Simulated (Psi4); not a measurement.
# One shape, several levels: C2H5B+ (SMILES B[CH+][CH2])

We compute a comparison of 3 runs (UBOP/cc-pCVDZ, UMP2/3-21G, UCCSD/cc-pVDZ) of C2H5B+. 

The results are computed with Psi4 1.11.

## 1. The system as given

C2H5B+ has 8 atoms, charge +1, and is taken as a doublet. SMILES: `B[CH+][CH2]`. The shape is that of a GFN2-xTB optimisation. This is one conformer, not always the lowest.

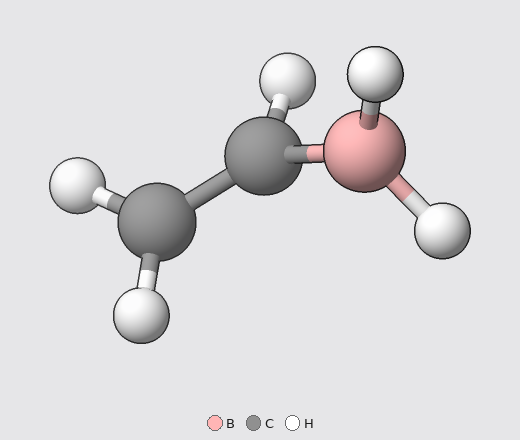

The structure, seen from a chosen angle (boron pink, carbon grey, hydrogen white).

## 2. A single-point energy at UBOP/cc-pCVDZ (ZORA, density fitting, ddCOSMO dimethylsulfoxide) (run 1)

File calc.py:

```python
import psi4

psi4.set_memory(1600000000)
psi4.set_num_threads(1)
psi4.core.set_output_file('run.log', False)

mol = psi4.geometry("""
1 2
B     -1.68969861     1.46638968    -1.15398016
C      0.25985624     0.33453822     0.60127306
C      1.56418301    -1.82779980     0.67268581
H     -3.77285711     0.76021792    -0.83894391
H     -1.35693674     3.02155869    -2.68210719
H      0.69143189     1.78690613     2.03079418
H      0.88815238    -3.56602658    -0.17901376
H      3.41586894    -1.97576536     1.54929196
units au
symmetry c1
""")

options = {'basis': 'cc-pCVDZ', 'reference': 'uks', 'soscf': True, 'relativistic': 'zora', 'ddx': True, 'ddx_model': 'cosmo', 'ddx_solvent': 'dimethylsulfoxide', 'ddx_radii_set': 'uff'}
psi4.set_options(options)

e_tot, wfn = psi4.energy("bop", return_wfn=True)
print('E =', round(e_tot, 9))
```

Run with:

```console
$ python calc.py
```

run.log:

```text
[...]
  Running in c1 symmetry.
[...]
  Nuclear repulsion =   57.848903622888642
[...]
  Multiplicity = 2
[...]
  Nalpha       = 11
  Nbeta        = 10
[...]
    Number of basis functions: 79
[...]
   @DF-UKS iter   1:  -103.60521216758751   -2.30390e-01   6.46064e-03 ADIIS/DIIS
[...]
   @DF-UKS iter   8:  -103.76073382290338   -5.23042e-08   4.61489e-07 SOKS, nmicro=conv
[...]
   @S^2 Observed:                7.525726636E-01
[...]
  @DF-UKS Final Energy:  -103.76073382290338
   => Energetics <=
    Nuclear Repulsion Energy =             57.8489036228886420
    One-Electron Energy =                -246.3926991639031314
    Two-Electron Energy =                 101.2886162645803552
    DFT Exchange-Correlation Energy =     -16.4125905449909091
    Empirical Dispersion Energy =           0.0000000000000000
    VV10 Nonlocal Energy =                  0.0000000000000000
    DD Solvation Energy =                 -0.0929640014783170
    Total Energy =                       -103.7607338229033758
[...]
 Multipole Moments:
 ------------------------------------------------------------------------------------
     Multipole            Electronic (a.u.)      Nuclear  (a.u.)        Total (a.u.)
 ------------------------------------------------------------------------------------
 L = 1.  Multiply by 2.5417464519 to convert [e a0] to [Debye]
 Dipole X            :         -0.3850622            0.6306282            0.2455660
 Dipole Y            :          0.4719346           -0.6404347           -0.1685001
 Dipole Z            :         -0.1534929            0.4013734            0.2478805
 Magnitude           :                                                    0.3874786
[...]
```

The script printed:

```text
E = -103.760733823
```

It took 36 s on 1 thread of AMD EPYC 9R45 (Zen 5), shared host; peak memory 0.84 GiB.

## 3. A single-point energy at UMP2/3-21G (run 2)

File input.json:

```json
{
 "schema_name": "qcschema_input",
 "schema_version": 1,
 "molecule": {
  "schema_name": "qcschema_molecule",
  "schema_version": 2,
  "symbols": ["B", "C", "C", "H", "H", "H", "H", "H"],
  "geometry": [-1.68969861, 1.46638968, -1.15398016, 0.25985624, 0.33453822, 0.60127306, 1.56418301, -1.8277998, 0.67268581, -3.77285711, 0.76021792, -0.83894391, -1.35693674, 3.02155869, -2.68210719, 0.69143189, 1.78690613, 2.03079418, 0.88815238, -3.56602658, -0.17901376, 3.41586894, -1.97576536, 1.54929196],
  "molecular_charge": 1,
  "molecular_multiplicity": 2,
  "fix_symmetry": "c1",
  "fix_com": true,
  "fix_orientation": true
 },
 "driver": "energy",
 "model": {
  "method": "mp2",
  "basis": "3-21G"
 },
 "keywords": {
  "reference": "uhf",
  "puream": true,
  "e_convergence": 1e-09,
  "d_convergence": 1e-08,
  "scf_type": "pk",
  "num_frozen_docc": 3,
  "mp2_type": "conv",
  "maxiter": 200
 }
}
```

Run with:

```console
$ psi4 --qcschema input.json -n 1 --memory 1600MB
```

stdout:

```text
[...]
  Running in c1 symmetry.
[...]
  Nuclear repulsion =   57.848903622888628
[...]
  Multiplicity = 2
[...]
  Nalpha       = 11
  Nbeta        = 10
[...]
    Number of basis functions: 37
[...]
   @UHF iter   1:  -102.32111600472405   -6.01110e-01   5.27224e-03 ADIIS/DIIS
[...]
   @UHF iter  17:  -102.38194884449796   -8.66862e-13   5.49101e-09 DIIS
[...]
   @S^2 Observed:                7.631287507E-01
[...]
  @UHF Final Energy:  -102.38194884449796
   => Energetics <=
    Nuclear Repulsion Energy =             57.8489036228886278
    One-Electron Energy =                -244.9602208304964961
    Two-Electron Energy =                  84.7293683631099128
    Total Energy =                       -102.3819488444979555
  UHF NO Occupations:
  HONO-2 :    9  A 1.9993298
  HONO-1 :   10  A 1.9951741
[...]
 Multipole Moments:
 ------------------------------------------------------------------------------------
     Multipole            Electronic (a.u.)      Nuclear  (a.u.)        Total (a.u.)
 ------------------------------------------------------------------------------------
 L = 1.  Multiply by 2.5417464519 to convert [e a0] to [Debye]
 Dipole X            :         -1.7904649            2.3614018            0.5709369
 Dipole Y            :          1.2602835           -1.6007303           -0.3404468
 Dipole Z            :         -1.3358187            1.7538737            0.4180550
 Magnitude           :                                                    0.7852662
[...]
	SCS-MP2 Total Energy (a.u.)        :  -102.57847504526713
	SOS-MP2 Total Energy (a.u.)        :  -102.56587274531744
	SCSN-MP2 Total Energy (a.u.)       :  -102.44848898823231
[...]
	SOS-PI-MP2 Total Energy (a.u.)     :  -102.59652672878735
[...]
	MP2 Total Energy (a.u.)            :  -102.57302566169659
[...]
```

The result, in JSON:

```text
{
 "driver": "energy",
 "model": {
  "method": "mp2",
  "basis": "3-21G"
 },
 "success": true,
 "return_result": -102.57302566169659,
 "properties": {
  "calcinfo_nbasis": 37,
  "calcinfo_nmo": 37,
  "calcinfo_nalpha": 11,
  "calcinfo_nbeta": 10,
  "calcinfo_natom": 8,
  "nuclear_repulsion_energy": 57.84890362288863,
  "return_energy": -102.57302566169659,
  "scf_one_electron_energy": -244.9602208304965,
  "scf_two_electron_energy": 84.72936836310991,
  "scf_dipole_moment": [0.570936933929445, -0.34044679677654277, 0.4180550439259314],
  "scf_total_energy": -102.38194884449796,
  "scf_iterations": 17,
  "mp2_same_spin_correlation_energy": -0.037806899849060785,
  "mp2_opposite_spin_correlation_energy": -0.15326991734957016,
  "mp2_singles_energy": 0.0,
  "mp2_doubles_energy": -0.19107681719863095,
  "mp2_correlation_energy": -0.19107681719863479,
  "mp2_total_energy": -102.57302566169659
 }
}
```

Run time: 1 s. Hardware: 1 thread of AMD EPYC 9R45 (Zen 5), shared host; peak memory 0.19 GiB.

## 4. The energy at UCCSD/cc-pVDZ (run 3)

File c2h5b.json:

```json
{
  "schema_name": "qcschema_input",
  "schema_version": 1,
  "molecule": {
    "schema_name": "qcschema_molecule",
    "schema_version": 2,
    "symbols": ["B", "C", "C", "H", "H", "H", "H", "H"],
    "geometry": [-1.68969861, 1.46638968, -1.15398016, 0.25985624, 0.33453822, 0.60127306, 1.56418301, -1.8277998, 0.67268581, -3.77285711, 0.76021792, -0.83894391, -1.35693674, 3.02155869, -2.68210719, 0.69143189, 1.78690613, 2.03079418, 0.88815238, -3.56602658, -0.17901376, 3.41586894, -1.97576536, 1.54929196],
    "molecular_charge": 1,
    "molecular_multiplicity": 2,
    "fix_symmetry": "c1"
  },
  "driver": "energy",
  "model": {
    "method": "ccsd",
    "basis": "cc-pVDZ"
  },
  "keywords": {
    "reference": "uhf",
    "puream": true,
    "e_convergence": 1e-09,
    "d_convergence": 1e-08,
    "scf_type": "pk",
    "num_frozen_docc": 3,
    "maxiter": 200
  }
}
```

Run with:

```console
$ psi4 --qcschema c2h5b.json -n 1 --memory 1600MB
```

stdout:

```text
[...]
  Running in c1 symmetry.
[...]
  Nuclear repulsion =   57.848903622888642
[...]
  Multiplicity = 2
[...]
  Nalpha       = 11
  Nbeta        = 10
[...]
    Number of basis functions: 67
[...]
   @UHF iter   1:  -102.88636926604333   -5.55460e-01   3.40133e-03 DIIS/ADIIS
[...]
   @UHF iter  17:  -102.97175850855585   -1.86162e-12   5.09100e-09 DIIS
[...]
   @S^2 Observed:                7.658009265E-01
[...]
  @UHF Final Energy:  -102.97175850855585
   => Energetics <=
    Nuclear Repulsion Energy =             57.8489036228886420
    One-Electron Energy =                -245.9204548521537959
    Two-Electron Energy =                  85.0997927207092886
    Total Energy =                       -102.9717585085558511
  UHF NO Occupations:
  HONO-2 :    9  A 1.9990506
  HONO-1 :   10  A 1.9946256
[...]
 Multipole Moments:
 ------------------------------------------------------------------------------------
     Multipole            Electronic (a.u.)      Nuclear  (a.u.)        Total (a.u.)
 ------------------------------------------------------------------------------------
 L = 1.  Multiply by 2.5417464519 to convert [e a0] to [Debye]
 Dipole X            :         -0.1478910            0.6306282            0.4827373
 Dipole Y            :          0.3352122           -0.6404347           -0.3052225
 Dipole Z            :         -0.0574188            0.4013734            0.3439545
 Magnitude           :                                                    0.6667089
[...]
      * MP2 total energy                      = -103.269340893200109
[...]
      * CCSD total energy                     = -103.318799975492880
[...]
```

The result, in JSON:

```text
{
 "driver": "energy",
 "model": {
  "method": "ccsd",
  "basis": "cc-pVDZ"
 },
 "success": true,
 "return_result": -103.31879997549288,
 "properties": {
  "calcinfo_nbasis": 67,
  "calcinfo_nmo": 67,
  "calcinfo_nalpha": 11,
  "calcinfo_nbeta": 10,
  "calcinfo_natom": 8,
  "nuclear_repulsion_energy": 57.84890362288864,
  "return_energy": -103.31879997549288,
  "scf_one_electron_energy": -245.9204548521538,
  "scf_two_electron_energy": 85.09979272070929,
  "scf_dipole_moment": [0.4827372626530054, -0.30522248367241356, 0.3439545019098188],
  "scf_total_energy": -102.97175850855585,
  "scf_iterations": 17,
  "mp2_same_spin_correlation_energy": -0.06055364329271103,
  "mp2_opposite_spin_correlation_energy": -0.23702874135186408,
  "mp2_singles_energy": -5.2781200204771035e-28,
  "mp2_doubles_energy": -0.2975823846445751,
  "mp2_correlation_energy": -0.2975823846445751,
  "mp2_total_energy": -103.26934089320011,
  "ccsd_same_spin_correlation_energy": -0.061506478370554674,
  "ccsd_opposite_spin_correlation_energy": -0.2855349885667833,
  "ccsd_singles_energy": 1.0221677120701719e-16,
  "ccsd_doubles_energy": -0.34704146693733795,
  "ccsd_correlation_energy": -0.34704146693733784,
  "ccsd_total_energy": -103.31879997549288,
  "ccsd_iterations": 22
 }
}
```

Wall time 13 s (1 thread of AMD EPYC 9R45 (Zen 5), shared host); peak memory 0.38 GiB.

## 5. The series

| run | level | radii | integrals | energy (Eh) | HOMO energy (eV) | LUMO energy (eV) | ⟨S²⟩ | wall time |
| --- | --- | --- | --- | --- | --- | --- | --- | --- |
| 1 | UBOP/cc-pCVDZ (ZORA, density fitting, ddCOSMO dimethylsulfoxide) | UFF | df | -103.760734 | -8.39 | -7.42 | 0.753 | 36 s |
| 2 | UMP2/3-21G | – | pk | -102.573026 | -18.00 | -7.14 | 0.763 | 1 s |
| 3 | UCCSD/cc-pVDZ | – | pk | -103.318800 | -18.00 | -6.87 | 0.766 | 13 s |

## 6. Outcome

| quantity | value |
| --- | --- |
| run 3: total energy | -103.31880 Eh |
| run 3: HOMO energy (Hartree–Fock orbitals) (highest over α and β) | -18.00 eV |
| run 3: LUMO energy (Hartree–Fock orbitals) (lowest over α and β) | -6.87 eV |
| run 3: correlation energy (3 core orbitals frozen) | -347.0 mEh |
| run 3: ⟨S²⟩ of the reference determinant | 0.766 |
| run 3: T1 diagnostic | 0.039 |

All runs together took 50 s, the longest 36 s.
